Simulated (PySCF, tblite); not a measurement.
# C5H14GeN2: geometry, infrared bands and NMR shifts

Aim: predict the infrared bands and NMR shifts of C5H14GeN2 (`C=[C](C)[Ge@H]([NH2])[CH2]CN`).

The runs use tblite 0.8.0 and PySCF 2.14.0, with density-fitted response routines of our own; the level of theory stands in each step. All values are computed, except where a source is named. Atoms count from 0, in the outputs and in this text.

**1. The starting structure**

22 atoms, charge 0, multiplicity 1; geometry from: force field or distance geometry start.

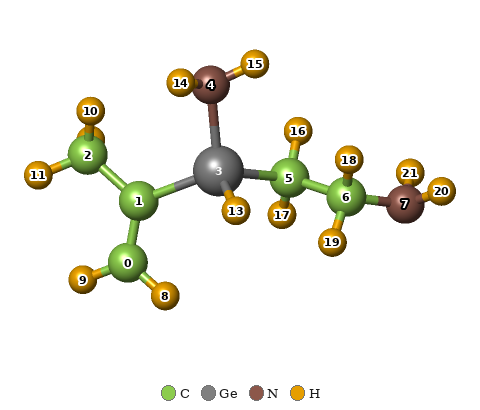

As it starts; carbon green, germanium grey, nitrogen brown, hydrogen amber, atoms numbered.

**2. Geometry optimisation with GFN2-xTB**

The job: settings as JSON, then the geometry in Å.

```
{"job": {"kind": "relax", "xc": "GFN2-xTB", "basis": "xTB"}, "charge": 0, "multiplicity": 1}
C     -2.516200    -1.072100    -0.662100
C     -1.968100    -0.193100     0.166700
C     -2.848000     0.824100     0.790600
Ge    -0.076600    -0.237100     0.585000
N      0.270900     0.884400     2.036100
C      1.022400     0.361900    -0.892300
C      2.253600    -0.517800    -0.857400
N      3.231800    -0.255900    -1.859800
H     -1.865900    -1.818000    -1.103300
H     -3.582700    -1.051000    -0.895200
H     -2.446500     1.150200     1.770100
H     -3.875700     0.401600     1.017600
H     -2.955700     1.720300     0.147300
H      0.366400    -1.682700     0.932100
H     -0.126900     0.434400     2.874100
H      1.282200     1.092600     2.121400
H      1.293900     1.446600    -0.783100
H      0.530300     0.246200    -1.878900
H      2.662900    -0.413300     0.182500
H      1.877500    -1.565400    -0.946200
H      4.163800    -0.489600    -1.431700
H      3.296100     0.753100    -2.115900
```

Launch:

```console
$ OMP_NUM_THREADS=1 python probes_run.py task.json out
```

This one command runs all jobs of the session in turn.

Standard output:

```text
step      E/eV     max force
  0    -694.78365    1.999
  1    -694.97177    0.739
  2    -695.02033    0.443
  3    -695.04916    0.412
  4    -695.07022    0.386
  5    -695.08627    0.255
  6    -695.09607    0.182
  7    -695.10488    0.264
  8    -695.11675    0.307
  9    -695.12805    0.272
 10    -695.13713    0.170
 11    -695.14369    0.178
 12    -695.15008    0.239
 13    -695.15796    0.284
 14    -695.16581    0.271
 15    -695.17224    0.215
 16    -695.17805    0.171
 17    -695.18433    0.187
 18    -695.19115    0.216
 19    -695.19785    0.186
 20    -695.20358    0.155
 21    -695.20858    0.166
 22    -695.21287    0.174
 23    -695.21591    0.151
 24    -695.21801    0.096
 25    -695.21962    0.086
 26    -695.22101    0.086
 27    -695.22233    0.097
 28    -695.22346    0.119
 29    -695.22453    0.078
 30    -695.22559    0.068
 31    -695.22693    0.102
 32    -695.22789    0.107
 33    -695.22923    0.091
 34    -695.23031    0.081
 35    -695.23138    0.092
 36    -695.23241    0.103
 37    -695.23344    0.103
 38    -695.23439    0.093
 39    -695.23522    0.084
 40    -695.23591    0.083
 41    -695.23653    0.077
 42    -695.23707    0.067
 43    -695.23750    0.059
 44    -695.23790    0.063
 45    -695.23829    0.077
 46    -695.23874    0.088
 47    -695.23927    0.084
 48    -695.23993    0.081
 49    -695.24052    0.088
 50    -695.24128    0.095
 51    -695.24211    0.087
 52    -695.24295    0.070
 53    -695.24374    0.072
 54    -695.24460    0.094
 55    -695.24557    0.103
 56    -695.24655    0.076
 57    -695.24736    0.061
 58    -695.24810    0.063
 59    -695.24902    0.108
 60    -695.25024    0.128
 61    -695.25165    0.106
 62    -695.25223    0.135
 63    -695.25380    0.078
 64    -695.25469    0.077
 65    -695.25710    0.091
 66    -695.25821    0.088
 67    -695.26020    0.092
 68    -695.26201    0.119
 69    -695.26485    0.152
 70    -695.26755    0.148
 71    -695.26048    0.431
 72    -695.27078    0.092
 73    -695.27184    0.073
 74    -695.27356    0.073
 75    -695.27396    0.053
 76    -695.27493    0.051
 77    -695.27547    0.062
 78    -695.27644    0.064
 79    -695.27694    0.049
 80    -695.27738    0.035
 81    -695.27777    0.043
 82    -695.27822    0.063
 83    -695.27862    0.056
 84    -695.27887    0.055
 85    -695.27904    0.032
 86    -695.27920    0.027
 87    -695.27949    0.034
 88    -695.27963    0.034
 89    -695.27983    0.024
 90    -695.27998    0.025
 91    -695.28016    0.021
 92    -695.28030    0.023
 93    -695.28042    0.022
 94    -695.28052    0.021
 95    -695.28063    0.021
 96    -695.28078    0.033
 97    -695.28093    0.034
 98    -695.28108    0.025
 99    -695.28124    0.026
100    -695.28142    0.027
101    -695.28166    0.045
102    -695.28192    0.042
103    -695.28215    0.030
104    -695.28235    0.029
105    -695.28255    0.031
106    -695.28274    0.031
107    -695.28290    0.027
108    -695.28306    0.040
109    -695.28327    0.049
110    -695.28363    0.076
111    -695.28416    0.079
112    -695.28471    0.048
113    -695.28522    0.048
114    -695.28575    0.052
115    -695.28644    0.084
116    -695.28718    0.073
117    -695.28782    0.044
118    -695.28824    0.044
119    -695.28863    0.061
120    -695.28908    0.070
121    -695.28965    0.083
122    -695.29016    0.070
123    -695.29060    0.052
124    -695.29099    0.051
125    -695.29137    0.038
126    -695.29170    0.050
127    -695.29200    0.040
128    -695.29244    0.044
129    -695.29296    0.052
130    -695.29360    0.066
131    -695.29400    0.091
132    -695.29475    0.053
133    -695.29533    0.047
134    -695.29609    0.045
135    -695.29652    0.077
136    -695.29699    0.054
137    -695.29754    0.039
138    -695.29783    0.043
139    -695.29822    0.045
140    -695.29849    0.042
141    -695.29883    0.035
142    -695.29922    0.037
143    -695.29965    0.033
144    -695.30001    0.041
145    -695.30038    0.040
146    -695.30081    0.052
147    -695.30138    0.047
148    -695.30192    0.044
149    -695.30237    0.056
150    -695.30271    0.049
151    -695.30316    0.041
152    -695.30387    0.052
153    -695.30475    0.061
154    -695.30558    0.072
155    -695.30574    0.173
156    -695.30683    0.144
157    -695.30727    0.072
158    -695.30804    0.051
159    -695.30869    0.091
160    -695.30917    0.073
161    -695.30966    0.035
162    -695.30996    0.043
163    -695.31018    0.046
164    -695.31038    0.028
165    -695.31049    0.025
166    -695.31061    0.020
167    -695.31070    0.021
168    -695.31081    0.023
169    -695.31094    0.023
170    -695.31107    0.022
171    -695.31118    0.020
172    -695.31131    0.025
173    -695.31146    0.028
174    -695.31160    0.022
175    -695.31170    0.024
176    -695.31177    0.020
177    -695.31183    0.018
178    -695.31188    0.016
179    -695.31191    0.012
180    -695.31194    0.009
```

Relaxation path: (not every step is listed)

```
step  energy from step 0 (eV)  largest force (eV/Å)
   0                   0.0000                1.9986
   1                  -0.1881                0.7393
   2                  -0.2367                0.4426
   3                  -0.2655                0.4116
   4                  -0.2866                0.3855
   5                  -0.3026                0.2551
   6                  -0.3124                0.1816
   7                  -0.3212                0.2637
   8                  -0.3331                0.3071
  24                  -0.4344                0.0956
  40                  -0.4523                0.0828
  56                  -0.4629                0.0763
  72                  -0.4871                0.0917
  88                  -0.4960                0.0337
 104                  -0.4987                0.0295
 120                  -0.5054                0.0699
 136                  -0.5133                0.0541
 152                  -0.5202                0.0525
 168                  -0.5272                0.0230
 175                  -0.5281                0.0242
 176                  -0.5281                0.0204
 177                  -0.5282                0.0179
 178                  -0.5282                0.0157
 179                  -0.5283                0.0117
 180                  -0.5283                0.0091
```

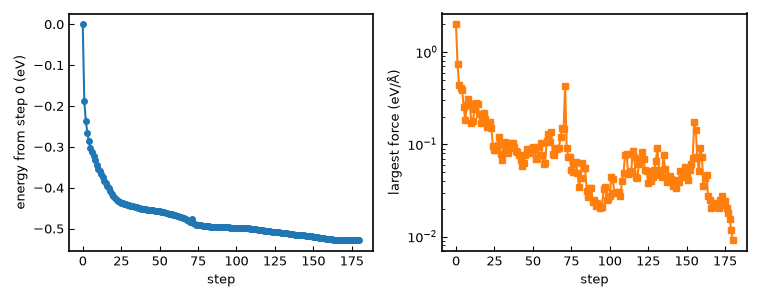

Energy and force, step by step.

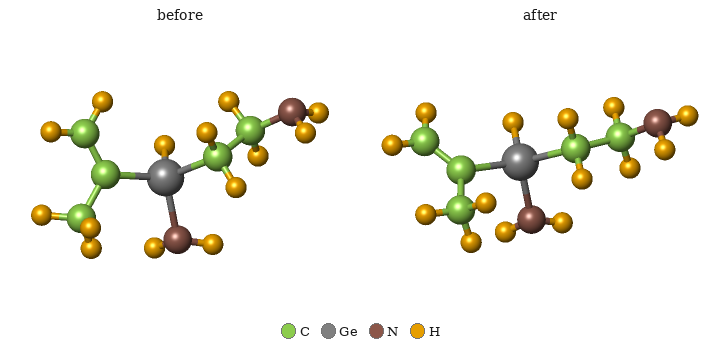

Before and after, at one scale.

Close pairs (by a distance rule), those that changed most:

```
  bond  before (Å)  after (Å)  change (Å)
Ge3–C5       1.936      1.986      +0.050
C2–H11       1.134      1.088      -0.046
N7–H20       1.052      1.014      -0.038
C1–Ge3       1.938      1.973      +0.036
Ge3–N4       1.867      1.833      -0.033
C5–H16       1.123      1.092      -0.032
 C6–N7       1.425      1.455      +0.030
N7–H21       1.043      1.015      -0.028
```

The next job starts from the end point, and lists it.

**3. Infrared spectrum with GFN2-xTB**

The job: settings as JSON, then the geometry in Å.

```
{"job": {"kind": "ir", "xc": "GFN2-xTB", "basis": "xTB"}, "charge": 0, "multiplicity": 1}
C     -2.948791    -1.277284     0.038942
C     -2.092680    -0.287636     0.236052
C     -2.506937     1.147929     0.244940
Ge    -0.170726    -0.631520     0.522100
N      0.248985     0.224399     2.088031
C      0.988745     0.173874    -0.874947
C      2.455823    -0.203005    -0.742671
N      3.201985     0.316114    -1.878184
H     -2.624559    -2.305988     0.030096
H     -4.003450    -1.106950    -0.124139
H     -2.138688     1.629966     1.149913
H     -3.588615     1.256956     0.192221
H     -2.059119     1.663128    -0.605302
H      0.052285    -2.147136     0.596011
H     -0.291490    -0.052900     2.895724
H      1.224101     0.222404     2.351482
H      0.887890     1.259906    -0.823009
H      0.641352    -0.135073    -1.860770
H      2.840932     0.158122     0.227904
H      2.560009    -1.292731    -0.755315
H      4.185025     0.078786    -1.799813
H      3.127512     1.328026    -1.911684
```

Standard output:

```text
mode    cm-1     km/mol
  1      31.5      1.49
  2      39.4      2.03
  3      62.8      0.19
  4      80.2      2.56
  5     130.9      0.36
  6     140.6      0.44
  7     166.5      2.99
  8     198.7      4.73
  9     213.4     28.47
 10     267.5     15.05
 11     273.6     40.67
 12     300.7      5.01
 13     327.0     17.73
 14     390.1     14.49
 15     524.2    173.06
 16     539.2     60.56
 17     611.2    109.86
 18     638.6     20.17
 19     646.3     30.17
 20     669.8    176.86
 21     686.8      0.19
 22     731.7     85.42
 23     776.0    103.67
 24     886.0     58.58
 25     897.3     28.19
 26     955.9      7.49
 27     956.8    116.60
 28     994.5      8.77
 29    1005.5      9.54
 30    1036.7      1.56
 31    1093.3     21.05
 32    1128.2     31.97
 33    1186.8      9.94
 34    1199.8     20.74
 35    1245.6      2.15
 36    1283.2      6.99
 37    1361.0     31.03
 38    1389.9      5.93
 39    1412.1      1.06
 40    1460.2      0.79
 41    1469.0      4.81
 42    1477.9      6.31
 43    1489.7      2.45
 44    1502.5     28.92
 45    1563.9     29.16
 46    1687.6      4.92
 47    1763.6    528.27
 48    2792.6    122.73
 49    2938.8     34.02
 50    2953.4     62.80
 51    2983.4     24.63
 52    2988.1     32.29
 53    3007.2     17.13
 54    3016.8     47.11
 55    3054.8     59.08
 56    3086.5     49.12
 57    3380.4     15.96
 58    3413.9     15.05
 59    3422.2      0.09
 60    3448.4      5.25
```

Which atoms move in the most intense modes:

```
cm⁻¹  km/mol                                  atoms
 524   173.1                      N4 40 %, H14 13 %
 611   109.9                     H13 54 %, H16 12 %
 670   176.9  H13 39 %, H14 15 %, N4 14 %, H15 14 %
 732    85.4  H16 21 %, H17 21 %, H13 19 %, C5 13 %
 776   103.7            H14 41 %, H15 36 %, N4 11 %
 957   116.6                     H20 26 %, H17 21 %
1764   528.3                               H13 95 %
2793   122.7                               H18 92 %
```

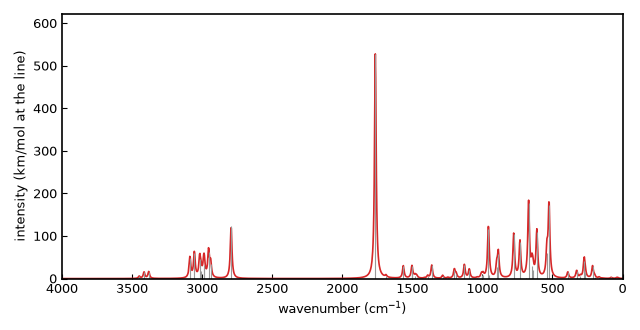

The infrared spectrum from these modes, unscaled. Lines are broadened to a width of 14 cm⁻¹ (Lorentzian).

**4. Shielding tensors: PBE0/pcSseg-1**

Same as in step 3 but for these lines:

```diff
@@ -1,2 +1,2 @@
-{"job": {"kind": "ir", "xc": "GFN2-xTB", "basis": "xTB"}, "charge": 0, "multiplicity": 1}
+{"job": {"kind": "nmr", "xc": "PBE0", "basis": "pcSseg-1"}, "charge": 0, "multiplicity": 1}
 C     -2.948791    -1.277284     0.038942
```

With the program's defaults for keys left out, this is: GIAO PBE0/pcSseg-1 NMR shielding, non-relativistic, gas phase.

Standard output:

```text
coarse grid: 78168 points
cycle   1  E = -2384.4306224798  dE = -1.839e-02  |g| = 1.044e+00  |ddm| = 4.197e+00
cycle   2  E = -2384.3542490088  dE =  7.637e-02  |g| = 1.183e+00  |ddm| = 1.383e+00
cycle   3  E = -2384.5598510760  dE = -2.056e-01  |g| = 1.252e-01  |ddm| = 8.932e-01
cycle   4  E = -2384.5626230327  dE = -2.772e-03  |g| = 5.483e-02  |ddm| = 1.413e-01
cycle   5  E = -2384.5632334793  dE = -6.104e-04  |g| = 1.003e-02  |ddm| = 5.001e-02
cycle   6  E = -2384.5632561791  dE = -2.270e-05  |g| = 3.148e-03  |ddm| = 1.314e-02
cycle   7  E = -2384.5632583592  dE = -2.180e-06  |g| = 1.278e-03  |ddm| = 3.658e-03
final grid: 166272 points
cycle   8  E = -2384.5632280950  dE =  6.758e-07  |g| = 2.124e-03  |ddm| = 3.372e-03
cycle   9  E = -2384.5632256285  dE =  2.466e-06  |g| = 3.764e-03  |ddm| = 4.646e-03
cycle  10  E = -2384.5632292360  dE = -3.608e-06  |g| = 1.710e-04  |ddm| = 2.990e-03
cycle  11  E = -2384.5632292433  dE = -7.262e-09  |g| = 2.958e-05  |ddm| = 1.868e-04
cycle  12  E = -2384.5632292434  dE = -1.255e-10  |g| = 4.166e-06  |ddm| = 2.434e-05
converged SCF energy = -2384.5632292434

GIAO shielding tensors (ppm)
atom      isotropic    diamagn.    paramagn.     s11        s22        s33       span
  0 C       56.120     252.233    -196.113    -57.219     80.206    145.374    202.592
  1 C       29.288     265.589    -236.302    -81.837      4.892    164.808    246.646
  2 C      161.039     246.578     -85.539    146.544    151.260    185.315     38.771
  3 Ge    1336.218    2757.339   -1421.121   1306.832   1332.070   1369.752     62.920
  4 N      260.715     319.001     -58.286    227.192    260.067    294.887     67.695
  5 C      163.517     253.357     -89.840    145.488    165.706    179.358     33.870
  6 C      143.169     246.236    -103.067    126.649    135.150    167.709     41.060
  7 N      221.966     310.508     -88.542    178.046    229.627    258.224     80.178
  8 H       26.074      32.427      -6.353     22.454     23.940     31.829      9.375
  9 H       25.692      30.075      -4.383     22.316     24.855     29.904      7.587
 10 H       29.118      30.108      -0.989     23.782     30.317     33.257      9.475
 11 H       29.822      29.312       0.510     25.893     27.824     35.750      9.857
 12 H       29.645      30.984      -1.339     24.750     29.700     34.485      9.736
 13 H       26.471      31.794      -5.324     20.829     21.049     37.535     16.706
 14 H       32.055      32.012       0.043     23.673     27.796     44.694     21.021
 15 H       31.951      33.138      -1.187     22.830     29.047     43.975     21.144
 16 H       30.582      34.645      -4.063     25.584     31.243     34.917      9.333
 17 H       30.510      33.437      -2.927     25.545     30.111     35.873     10.328
 18 H       28.445      32.271      -3.826     21.364     31.006     32.966     11.602
 19 H       28.857      30.982      -2.125     22.961     30.630     32.980     10.019
 20 H       30.686      27.197       3.490     22.923     27.335     41.801     18.877
 21 H       31.517      29.859       1.658     24.531     30.632     39.388     14.856
```

It took 94 s on 1 thread of Arm Neoverse N1, shared host; peak memory 0.96 GiB.

Shifts follow as δ = σ(reference) − σ, with reference shieldings (ppm) from runs at the same level and on the same kind of geometry: 1H TMS 31.72, 13C TMS 186.9, 15N NH3 267.7, 73Ge GeMe4 1331. The references are single molecules in the gas phase, so shifts against H2O, NH3, PH3, H3PO4 or CFCl3 are not on the usual liquid scales and can be off by tens of ppm. Atoms listed in one row are averaged.

```
        atoms                               environment  σ (ppm)  δ (ppm)
           C1           fully substituted alkene carbon     29.3    157.6
           C0                      terminal =CH2 carbon     56.1    130.8
           C6                       sp3 CH2 bonded to N    143.2     43.8
           C2                     allylic methyl carbon    161.0     25.9
           C5                      sp3 CH2 bonded to Ge    163.5     23.4
           H9        hydrogen on a terminal =CH2 carbon    25.69     6.03
           H8        hydrogen on a terminal =CH2 carbon    26.07     5.64
          H13  hydrogen on a germanium bonded to 2 C, N    26.47     5.25
          H18        hydrogen on an sp3 CH2 bonded to N    28.45     3.27
          H19        hydrogen on an sp3 CH2 bonded to N    28.86     2.86
H10, H11, H12      hydrogen on an allylic methyl carbon    29.53     2.19
          H17       hydrogen on an sp3 CH2 bonded to Ge    30.51     1.21
          H16       hydrogen on an sp3 CH2 bonded to Ge    30.58     1.14
     H20, H21             hydrogen on an amine nitrogen    31.10     0.62
     H14, H15       hydrogen on a nitrogen bonded to Ge    32.00    -0.29
          Ge3             germanium bonded to 2 C, N, H     1336       -5
           N7                            amine nitrogen    222.0     45.8
           N4                nitrogen bonded to Ge, 2 H    260.7      7.0
```

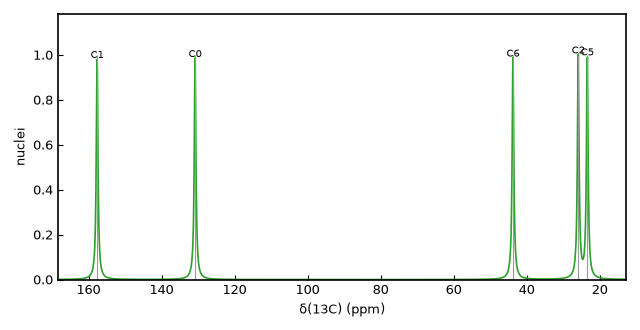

13C lines at the computed shifts, without couplings. Lines are broadened to a width of 0.54 ppm (Lorentzian).

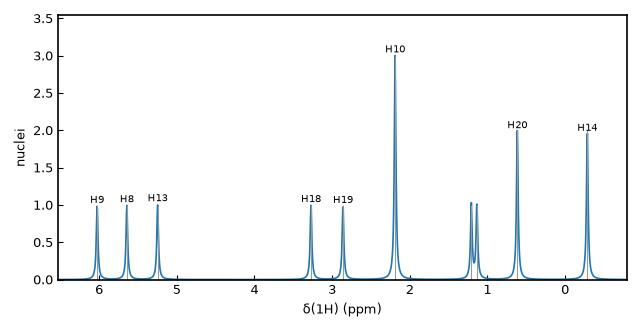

1H lines at the computed shifts, without couplings. Lines are broadened to a width of 0.03 ppm (Lorentzian).

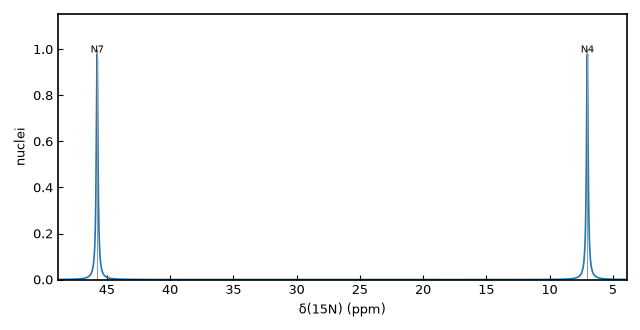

15N lines at the computed shifts, without couplings. Lines are broadened to a width of 0.15 ppm (Lorentzian).

The run also stored atomic charges by several schemes (e):

```
atoms  Mulliken    IAO  Hirshfeld  ESP fit
   C0     -0.07  -0.31      -0.11    -0.62
   C1     -0.69  -0.20      -0.07     0.25
   C2     -0.17  -0.42      -0.12    -0.41
  Ge3      0.93   0.88       0.41     0.35
   N4     -0.68  -0.81      -0.33    -1.00
   C5     -0.52  -0.51      -0.15    -0.20
   C6     -0.05  -0.13      -0.03     0.37
   N7     -0.45  -0.58      -0.24    -0.96
```

ESP fit charges:

C0 -0.62; C1 0.25; C2 -0.41; Ge3 0.35; N4 -1.00; C5 -0.20; C6 0.37; N7 -0.96; H8 0.20; H9 0.22; H10 0.13; H11 0.12; H12 0.10; H13 -0.11; H14 0.38; H15 0.37; H16 0.10; H17 0.05; H18 -0.05; H19 0.02; H20 0.35; H21 0.34

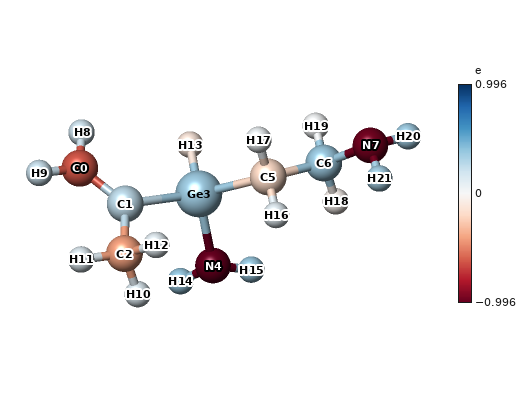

ESP fit charges, as colours on the atoms.

Mayer bond orders: C0–C1 1.97, C1–C2 1.05, C1–Ge3 0.82, Ge3–N4 0.91, Ge3–C5 0.94, C5–C6 1.02, C6–N7 1.02.

**5. Summary of results**

| quantity | value |
| --- | --- |
| strongest single infrared mode (GFN2-xTB) | 1764 cm⁻¹, 528 km/mol |
| zero-point energy (GFN2-xTB) | 113.5 kcal/mol |
| 13C shifts against TMS (PBE0/pcSseg-1) | 157.6, 130.8, 43.8, 25.9, 23.4 ppm |
| 1H shifts against TMS (PBE0/pcSseg-1, means over atoms taken as alike) | 6.03, 5.64, 5.25, 3.27, 2.86, 2.19, 1.21, 1.14, 0.62, -0.29 ppm |
| 73Ge shifts against GeMe4 (PBE0/pcSseg-1) | -5 ppm |
| 15N shifts against NH3 (PBE0/pcSseg-1) | 45.8, 7.0 ppm |

Over 180 steps the energy fell by 0.528 eV; of the close pairs, Ge3–C5 changed most, 1.936 to 1.986 Å. No mode is imaginary among the 60: a minimum at this level. The strongest single mode, at 1764 cm⁻¹, moves mainly H13. GFN2-xTB is a fitted tight-binding method: band positions and strengths are rough. Its intensities can rank the bands wrongly. C1 (fully substituted alkene carbon) lies farthest downfield among carbon, at 157.6 ppm; as expected for a trigonal carbon in a double bond. At PBE0/pcSseg-1: The widest tensor belongs to C1: span 247 ppm, with a paramagnetic part of -236 ppm. Spin-orbit coupling is left out, which matters for shieldings and couplings at and beside the heavy atoms.
